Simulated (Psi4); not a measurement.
# C3H7N (azetidine): TPSS/cc-pVDZ

What is the energy change on altering one bond length of C3H7N (azetidine) at TPSS/cc-pVDZ? 

The calculation is run with Psi4 1.11.

1 further run of the same task is left out (set aside as unsound or not needed). Runs told in other sessions of the task aren't counted.

## 1. The structure to begin with

C3H7N has 11 atoms, charge 0, and is taken as a singlet. SMILES: `C1CNC1`. The shape is that of a PBE0-D4/def2-TZVP optimisation.

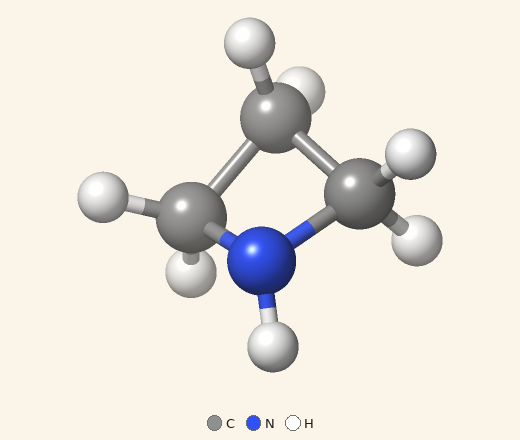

Viewed from a chosen angle; carbon grey, nitrogen blue, hydrogen white.

## 2. The energy at TPSS/cc-pVDZ

File job.json:

```json
{
  "schema_name": "qcschema_input",
  "schema_version": 1,
  "molecule": {
    "schema_name": "qcschema_molecule",
    "schema_version": 2,
    "symbols": ["C", "C", "N", "C", "H", "H", "H", "H", "H", "H", "H"],
    "geometry": [-1.31411555, 0.89915059, -0.94102692, -1.12312093, -0.6230994, 1.52413971, 1.22437245, -1.75965628, 0.5596046, 1.5165808, 0.33134458, -1.25012942, -2.45785339, -0.06120823, -2.35968211, -1.88789309, 2.87077744, -0.8086516, -0.85084919, 0.61520034, 3.1684849, -2.6288547, -1.97172134, 1.94927139, 2.63664038, -1.96873557, 1.83142807, 2.69089441, 1.89579215, -0.55382204, 2.194161, -0.22786318, -3.11961658],
    "molecular_charge": 0,
    "molecular_multiplicity": 1,
    "fix_symmetry": "c1"
  },
  "driver": "energy",
  "model": {
    "method": "tpss",
    "basis": "cc-pVDZ"
  },
  "keywords": {
    "puream": true,
    "e_convergence": 1e-09,
    "d_convergence": 1e-08,
    "scf_type": "pk",
    "dft_radial_points": 99,
    "dft_spherical_points": 590,
    "scf_properties": ["MAYER_INDICES", "DIPOLE", "LOWDIN_CHARGES"]
  }
}
```

Started as:

```sh
psi4 --qcschema job.json -n 1 --memory 2200MB
```

stdout, cut to the lines that bear on the results:

```text
[...]
  Running in c1 symmetry.
[...]
  Nuclear repulsion =  129.351746502784465
[...]
  Multiplicity = 1
[...]
  Nalpha       = 16
  Nbeta        = 16
[...]
    Number of basis functions: 91
[...]
   @RKS iter   1:  -172.85880508241567    9.46024e-02   9.64952e-03 DIIS/ADIIS
[...]
   @RKS iter  11:  -173.27739480979446   -1.49214e-11   3.50531e-09 DIIS
[...]
    Orbital Energies [Eh]
    ---------------------
    Doubly Occupied:
       1A    -14.086078     2A    -10.015498     3A    -10.015498
       4A     -9.993414     5A     -0.860499     6A     -0.659552
       7A     -0.614944     8A     -0.506868     9A     -0.466700
      10A     -0.432935    11A     -0.357627    12A     -0.341699
      13A     -0.321913    14A     -0.290535    15A     -0.277999
      16A     -0.178581
[...]
  @RKS Final Energy:  -173.27739480979446
   => Energetics <=
    Nuclear Repulsion Energy =            129.3517465027844651
    One-Electron Energy =                -488.6337131279572077
    Two-Electron Energy =                 211.9132030526155006
    DFT Exchange-Correlation Energy =     -25.9086312372372056
    Empirical Dispersion Energy =           0.0000000000000000
    VV10 Nonlocal Energy =                  0.0000000000000000
    Total Energy =                       -173.2773948097944583
[...]
 Multipole Moments:
 ------------------------------------------------------------------------------------
     Multipole            Electronic (a.u.)      Nuclear  (a.u.)        Total (a.u.)
 ------------------------------------------------------------------------------------
 L = 1.  Multiply by 2.5417464519 to convert [e a0] to [Debye]
 Dipole X            :          0.5857235           -0.5048609            0.0808626
 Dipole Y            :         -1.2039073            1.5592607            0.3553534
 Dipole Z            :          0.1431359            0.0560613            0.1991971
 Magnitude           :                                                    0.4153243
[...]
```

The result, in JSON:

```text
{
 "driver": "energy",
 "model": {
  "method": "tpss",
  "basis": "cc-pVDZ"
 },
 "success": true,
 "return_result": -173.27739480979446,
 "properties": {
  "calcinfo_nbasis": 91,
  "calcinfo_nmo": 91,
  "calcinfo_nalpha": 16,
  "calcinfo_nbeta": 16,
  "calcinfo_natom": 11,
  "nuclear_repulsion_energy": 129.35174650278447,
  "return_energy": -173.27739480979446,
  "scf_one_electron_energy": -488.6337131279572,
  "scf_two_electron_energy": 211.9132030526155,
  "scf_xc_energy": -25.908631237237206,
  "scf_dipole_moment": [0.0808626057225309, 0.3553534207606719, 0.19919713827921623],
  "scf_total_energy": -173.27739480979446,
  "scf_iterations": 11
 }
}
```

Run time: 70 s. Hardware: 1 thread of AMD EPYC 7R43 (Zen 3), shared host; peak memory 1.3 GiB.

## 3. The distorted shape: energy and forces at TPSS/cc-pVDZ

File job.py:

```python
import psi4

psi4.set_memory(2200000000)
psi4.set_num_threads(1)
psi4.set_output_file('psi4.out', False)

geom = psi4.geometry("""
0 1
C     -0.575906     0.582836    -0.531708
C     -0.474836    -0.222704     0.772802
N      0.767404    -0.824144     0.262392
C      0.922034     0.282366    -0.695278
H     -1.181146     0.074636    -1.282428
H     -0.879536     1.626176    -0.461658
H     -0.330756     0.432576     1.642952
H     -1.391130    -1.043390     1.031510
H      1.514744    -0.934784     0.935412
H      1.543454     1.110236    -0.326808
H      1.280594    -0.013554    -1.684568
symmetry c1
no_reorient
no_com
""")

psi4.set_options({
    'reference': 'rks',
    'puream': True,
    'e_convergence': 1e-09,
    'd_convergence': 1e-08,
    'scf_type': 'pk',
    'dft_radial_points': 99,
    'dft_spherical_points': 590,
})

result, w = psi4.gradient('tpss/cc-pVDZ', molecule=geom, return_wfn=True)
psi4.oeprop(w, 'DIPOLE', 'MAYER_INDICES', 'WIBERG_LOWDIN_INDICES', title='TPSS')
print('gradient / Eh bohr^-1')
print(result.np.round(6))
print(f'energy = {w.energy():.10f} Eh')
for k, v in sorted(psi4.core.scalar_variables().items()):
    print(f'{k:45s} {v:18.10f}')
```

Started as:

```sh
python job.py
```

psi4.out, cut to the lines that bear on the results:

```text
[...]
  Running in c1 symmetry.
[...]
  Nuclear repulsion =  128.694824966498686
[...]
  Multiplicity = 1
[...]
  Nalpha       = 16
  Nbeta        = 16
[...]
    Number of basis functions: 91
[...]
   @RKS iter   1:  -172.84293183307182    6.89249e-02   9.70529e-03 DIIS/ADIIS
[...]
   @RKS iter  12:  -173.26799496573645   -6.28120e-12   2.78752e-09 DIIS
[...]
    Orbital Energies [Eh]
    ---------------------
    Doubly Occupied:
       1A    -14.089769     2A    -10.030519     3A    -10.018085
       4A     -9.995753     5A     -0.862988     6A     -0.661604
       7A     -0.609793     8A     -0.504773     9A     -0.468154
      10A     -0.425158    11A     -0.359241    12A     -0.338740
      13A     -0.322247    14A     -0.292557    15A     -0.275292
      16A     -0.180729
[...]
  @RKS Final Energy:  -173.26799496573645
   => Energetics <=
    Nuclear Repulsion Energy =            128.6948249664986861
    One-Electron Energy =                -487.3070182744198746
    Two-Electron Energy =                 211.1995186300431726
    DFT Exchange-Correlation Energy =     -25.8553202878584223
    Empirical Dispersion Energy =           0.0000000000000000
    VV10 Nonlocal Energy =                  0.0000000000000000
    Total Energy =                       -173.2679949657364489
[...]
  -Total Gradient:
     Atom            X                  Y                   Z
    ------   -----------------  -----------------  -----------------
       1        0.002743722600     0.000925052278     0.001086152876
       2        0.042032674346     0.039587465431    -0.011885311479
       3        0.006443658906     0.010845811382     0.005534973255
       4       -0.001539807339    -0.002631533840     0.000811576644
       5        0.004249759168     0.003404089183     0.005638051222
       6        0.002546479454    -0.007928238135    -0.000892349248
       7        0.002335311377    -0.002449753241    -0.007771699712
       8       -0.041981091604    -0.038646387082     0.010237622439
       9       -0.008793564798     0.001425655560    -0.008684890792
      10       -0.004852452089    -0.006870623926    -0.001864206453
      11       -0.003182159177     0.002339987996     0.007792139111
[...]
```

Standard output:

```text
gradient / Eh bohr^-1
[[ 0.002744  0.000925  0.001086]
 [ 0.042033  0.039587 -0.011885]
 [ 0.006444  0.010846  0.005535]
 [-0.00154  -0.002632  0.000812]
 [ 0.00425   0.003404  0.005638]
 [ 0.002546 -0.007928 -0.000892]
 [ 0.002335 -0.00245  -0.007772]
 [-0.041981 -0.038646  0.010238]
 [-0.008794  0.001426 -0.008685]
 [-0.004852 -0.006871 -0.001864]
 [-0.003182  0.00234   0.007792]]
energy = -173.2679949657 Eh
CURRENT ENERGY                                   -173.2679949657
CURRENT REFERENCE ENERGY                         -173.2679949657
DD SOLVATION ENERGY                                 0.0000000000
DFT FUNCTIONAL TOTAL ENERGY                      -173.2679949657
DFT TOTAL ENERGY                                 -173.2679949657
DFT VV10 ENERGY                                     0.0000000000
DFT XC ENERGY                                     -25.8553202879
GRID ELECTRONS ALPHA                               15.9999994461
GRID ELECTRONS BETA                                15.9999994461
GRID ELECTRONS TOTAL                               31.9999988923
NUCLEAR REPULSION ENERGY                          128.6948249665
ONE-ELECTRON ENERGY                              -487.3070182744
PCM POLARIZATION ENERGY                             0.0000000000
PE ENERGY                                           0.0000000000
SCF ITERATION ENERGY                             -173.2679949657
SCF ITERATIONS                                     12.0000000000
SCF TOTAL ENERGY                                 -173.2679949657
TWO-ELECTRON ENERGY                               211.1995186300
XC GRID RADIAL POINTS                              99.0000000000
XC GRID SPHERICAL POINTS                          590.0000000000
XC GRID TOTAL POINTS                           601578.0000000000
```

Run time: 92 s. Hardware: 1 thread of AMD EPYC 7R43 (Zen 3), shared host; peak memory 1.4 GiB.

## 4. Results

Level: TPSS/cc-pVDZ.

```
                                                         quantity          value
                                        first shape: total energy  -173.27739 Eh
                                       first shape: dipole moment         1.06 D
                                         first shape: HOMO energy       -4.86 eV
                                         first shape: LUMO energy        1.27 eV
                                       first shape: HOMO–LUMO gap        6.13 eV
                                    distorted shape: total energy  -173.26799 Eh
                                   distorted shape: dipole moment         1.18 D
                                     distorted shape: HOMO energy       -4.92 eV
                                     distorted shape: LUMO energy        1.19 eV
                                   distorted shape: HOMO–LUMO gap        6.11 eV
                        distorted shape: largest force on an atom     3.031 eV/Å
energy change with the C2–H8 bond stretched from 1.093 to 1.257 Å       0.256 eV
```

What this shows: With the C2–H8 bond stretched from 1.093 to 1.257 Å the energy rises by 0.26 eV (24.7 kJ/mol). The first shape isn't relaxed at this level, so the change isn't measured from a minimum. With no_com the log's rotational constants are taken about the origin, not the centre of mass, so they aren't the molecule's.
